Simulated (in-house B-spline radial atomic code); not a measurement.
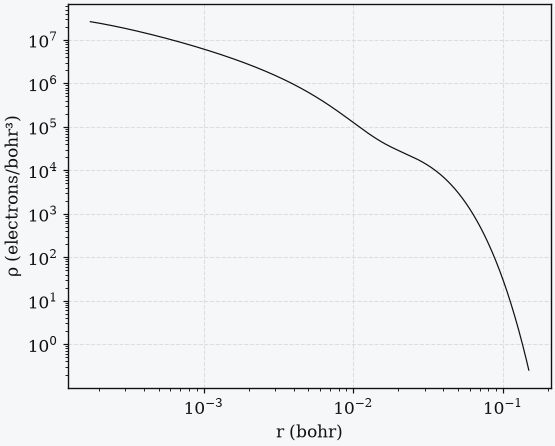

System: the Fl¹⁰⁵⁺ ion, configuration [He] 2s2 2p5 (open shells shared over both j by 2j + 1). All numbers are computed, not measured: Dirac-Hartree-Fock, average of configuration, Fermi nucleus, basis-set limit (an in-house B-spline radial code).

The plot shows the electron density ρ(r) on a logarithmic scale.

**What does the plot show?**

The density falls from 2.6×10⁷ electrons/bohr³ at the inner end (r = 0.00017 bohr) to 0.001 at r = 0.204 bohr, a common measure of the size of an atom or ion. The steps in the slope mark the shells; the radial density has its minima at 0.015 bohr.

Timing: a run of the calculation behind this needed 0.42 s of wall time on one thread (processor not recorded).
